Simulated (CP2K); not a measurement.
# AlH5S (Al(H2S)H3) at GFN2-xTB

What is the vertical electron affinity of AlH5S (Al(H2S)H3) at GFN2-xTB? 

Program for the calculation: CP2K 2026.2.

1 further run of the same task is left out (set aside as unsound or not needed).

## 1. The system as given

AlH5S has 7 atoms, charge 0, and is taken as a singlet. As SMILES, `[H][Al]([H])([H])<-[SH2]`. The shape comes from GFN2-xTB, which is rough for such elements, and wasn't checked as a minimum.

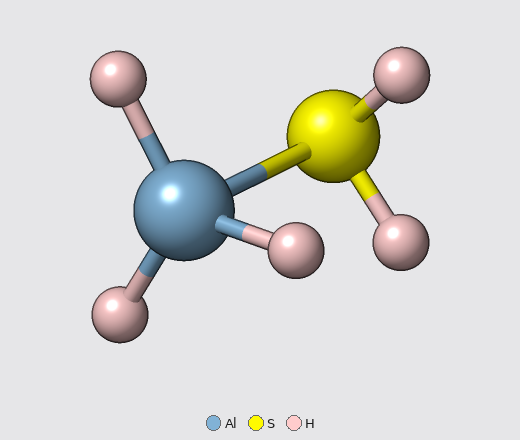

Viewed from a chosen angle; aluminium light blue, sulfur yellow, hydrogen pink.

## 2. Energy and gradient at GFN2-xTB

File molecule.xyz:

```xyz
7

Al     0.129800    -0.221970    -1.011590
S      0.151830    -0.251940     1.458910
H      0.512600     1.030130     1.485280
H     -1.145480     0.049310     1.476400
H      1.682150    -0.187190    -1.188640
H     -0.666140     1.139260    -1.046260
H     -0.664760    -1.557600    -1.174090
```

File mol.inp:

```
&GLOBAL
    PROJECT_NAME mol
    RUN_TYPE ENERGY_FORCE
    PRINT_LEVEL MEDIUM
&END GLOBAL
&FORCE_EVAL
    METHOD QUICKSTEP
    &DFT
        &QS
            METHOD XTB
            EPS_DEFAULT 1.0E-10
            &XTB
                GFN_TYPE TBLITE
                &TBLITE
                    METHOD GFN2
                &END TBLITE
                CHECK_ATOMIC_CHARGES F
            &END XTB
        &END QS
        &POISSON
            PERIODIC NONE
            POISSON_SOLVER ANALYTIC
        &END POISSON
        &SCF
            SCF_GUESS ATOMIC
            EPS_SCF 1.0E-06
            MAX_SCF 150
            ADDED_MOS 8
            &DIAGONALIZATION
                ALGORITHM STANDARD
            &END DIAGONALIZATION
            &MIXING
                METHOD DIRECT_P_MIXING
                ALPHA 0.4
            &END MIXING
            &SMEAR ON
                METHOD FERMI_DIRAC
                ELECTRONIC_TEMPERATURE [K] 300
            &END SMEAR
        &END SCF
        &PRINT
            &MOMENTS
                PERIODIC F
                REFERENCE COM
                MAX_MOMENT 1
            &END MOMENTS
            &MO ON
                ENERGIES T
                OCCUPATION_NUMBERS T
                NDIGITS 6
                &EACH
                    QS_SCF 0
                &END EACH
                ADD_LAST NUMERIC
            &END MO
            &HIRSHFELD OFF
            &END HIRSHFELD
        &END PRINT
    &END DFT
    &SUBSYS
        &CELL
            ABC 12.8 12.7 12.7
            PERIODIC NONE
        &END CELL
        &TOPOLOGY
            COORD_FILE_NAME molecule.xyz
            COORD_FILE_FORMAT XYZ
            &CENTER_COORDINATES
            &END CENTER_COORDINATES
        &END TOPOLOGY
    &END SUBSYS
    &PRINT
        &FORCES ON
        &END FORCES
    &END PRINT
&END FORCE_EVAL
```

On the command line:

```bash
$ OMP_NUM_THREADS=1 cp2k.psmp -i mol.inp > mol.out 2>&1
```

Log:

```text
CP2K| version string:                                       CP2K version 2026.2
[...]
 GLOBAL| Method name                                                        CP2K
[...]
 GLOBAL| Run type                                                   ENERGY_FORCE
[...]
                             - Atoms:                                          7
[...]
                             - Spherical basis functions:                     23
[...]
 Number of electrons:                                                         14
[...]
  *** SCF run converged in    12 steps ***
[...]
  Fermi energy:                                                -0.27936883881412
[...]
 TB_DIPOLE| Moment [Debye]         -0.71456484       1.22175283       2.85232919
 TB_DIPOLE| Derivative [a.u.]       0.00000000       0.00000000       0.00000000
[...]
 ENERGY| Total FORCE_EVAL ( QS ) energy [hartree]             -6.872153388189767
 FORCES| Atomic forces [hartree/bohr]
 FORCES|   Atom     x               y               z               |f|
 FORCES|      1  5.11811085E-06  1.44025024E-04  7.35180012E-06   1.44303332E-04
 FORCES|      2  1.30683132E-04 -9.77928779E-05 -9.56551170E-05   1.89186230E-04
 FORCES|      3 -4.37107280E-05  6.61500321E-05  5.08628330E-06   7.94501401E-05
 FORCES|      4 -1.00475132E-04  8.62687756E-05  6.07414507E-05   1.45695153E-04
 FORCES|      5 -9.20495696E-05 -2.16890588E-05  3.01650304E-05   9.92646342E-05
 FORCES|      6  9.02990679E-05 -1.35685078E-04  4.31688075E-05   1.68605777E-04
 FORCES|      7  1.01351181E-05 -4.12768173E-05 -5.08582551E-05   6.62801506E-05
 FORCES| Sum    -9.53420285E-18 -4.43167638E-18  6.08508469E-18
 FORCES| Total atomic force                                       1.21477996E-17
[...]
```

Run time: 0.93 s. Hardware: 1 thread of Intel Xeon 6975P-C (Granite Rapids), shared host; peak memory 0.19 GiB.

## 3. The doublet anion, same level

molecule.xyz is that of step 2.

File mol.inp:

```
&GLOBAL
 PROJECT_NAME mol
 RUN_TYPE ENERGY_FORCE
 PRINT_LEVEL MEDIUM
&END GLOBAL

&FORCE_EVAL
 METHOD Quickstep
 &DFT
  CHARGE -1
  MULTIPLICITY 2
  UKS T
  &QS
   METHOD XTB
   EPS_DEFAULT 1.0E-10
   &XTB
    GFN_TYPE TBLITE
    &TBLITE
     METHOD GFN2
    &END TBLITE
    CHECK_ATOMIC_CHARGES F
   &END XTB
  &END QS
  &POISSON
   PERIODIC NONE
   POISSON_SOLVER ANALYTIC
  &END POISSON
  &SCF
   SCF_GUESS ATOMIC
   EPS_SCF 1.0E-06
   MAX_SCF 150
   ADDED_MOS 4
   &DIAGONALIZATION
    ALGORITHM STANDARD
   &END DIAGONALIZATION
   &MIXING
    METHOD DIRECT_P_MIXING
    ALPHA 0.4
   &END MIXING
  &END SCF
  &PRINT
   &MOMENTS
    PERIODIC F
    REFERENCE COM
    MAX_MOMENT 1
   &END MOMENTS
   &MO ON
    ENERGIES T
    OCCUPATION_NUMBERS T
    NDIGITS 6
    &EACH
     QS_SCF 0
    &END EACH
    ADD_LAST NUMERIC
   &END MO
   &HIRSHFELD OFF
   &END HIRSHFELD
  &END PRINT
 &END DFT
 &SUBSYS
  &CELL
   ABC 12.8 12.7 12.7
   PERIODIC NONE
  &END CELL
  &TOPOLOGY
   COORD_FILE_NAME molecule.xyz
   COORD_FILE_FORMAT XYZ
   &CENTER_COORDINATES
   &END CENTER_COORDINATES
  &END TOPOLOGY
 &END SUBSYS
 &PRINT
  &FORCES ON
  &END FORCES
 &END PRINT
&END FORCE_EVAL
```

On the command line:

```bash
$ OMP_NUM_THREADS=1 cp2k.psmp mol.inp > mol.out
```

Log:

```text
CP2K| version string:                                       CP2K version 2026.2
[...]
 GLOBAL| Method name                                                        CP2K
[...]
 GLOBAL| Run type                                                   ENERGY_FORCE
[...]
                             - Atoms:                                          7
[...]
                             - Spherical basis functions:                     23
[...]
 Number of electrons:                                                          8
[...]
  *** SCF run converged in    33 steps ***
[...]
  Fermi energy:                                                -0.00517643419989
[...]
 TB_DIPOLE| Moment [Debye]         -0.11667974       0.20777636      -0.18396612
 TB_DIPOLE| Derivative [a.u.]       0.00000000       0.00000000       0.00000000
[...]
 ENERGY| Total FORCE_EVAL ( QS ) energy [hartree]             -6.998555457357617
 FORCES| Atomic forces [hartree/bohr]
 FORCES|   Atom     x               y               z               |f|
 FORCES|      1 -2.08676180E-03  3.20024656E-03  3.18721304E-02   3.21002936E-02
 FORCES|      2  5.00919006E-02 -8.40810054E-02 -5.03895499E-03   9.80010461E-02
 FORCES|      3 -9.97267133E-03  4.86577192E-02 -2.71218555E-03   4.97431780E-02
 FORCES|      4 -3.79243093E-02  3.20511894E-02 -3.08603391E-03   4.97499305E-02
 FORCES|      5  3.14169033E-03  1.13242103E-04 -6.49332537E-03   7.21431329E-03
 FORCES|      6 -1.53831612E-03  2.72174298E-03 -7.89179147E-03   8.48850246E-03
 FORCES|      7 -1.71153237E-03 -2.66313486E-03 -6.64983911E-03   7.36491619E-03
 FORCES| Sum     4.59701721E-17  2.38524478E-17 -5.20417043E-18
 FORCES| Total atomic force                                       5.20507385E-17
[...]
```

It took 1 s on 1 thread of Intel Xeon 6975P-C (Granite Rapids), shared host; peak memory 0.19 GiB.

## 4. Results

Level: GFN2-xTB.

| quantity | value |
| --- | --- |
| singlet AlH5S: total energy | -6.87215 Eh |
| singlet AlH5S: dipole moment (from atomic charges alone) | 3.18 D |
| singlet AlH5S: HOMO energy | -10.93 eV |
| singlet AlH5S: LUMO energy | -6.69 eV |
| singlet AlH5S: HOMO–LUMO gap | 4.24 eV |
| singlet AlH5S: largest force on an atom | 0.010 eV/Å |
| doublet anion: total energy | -6.99856 Eh |
| doublet anion: HOMO energy (highest over α and β) | -0.27 eV |
| doublet anion: LUMO energy (lowest over α and β) | -0.01 eV |
| doublet anion: largest force on an atom | 5.039 eV/Å |
| vertical electron affinity (to the doublet anion) | 3.440 eV |

At fixed nuclei the extra electron is bound by 3.44 eV (332 kJ/mol). A minimal valence basis can't be trusted even for the sign of an electron affinity. No empirical shift is applied, and without it xTB methods put this difference several eV too high. The dipole (singlet AlH5S) comes from point charges on the atoms alone, without atomic dipoles, so it is partial.
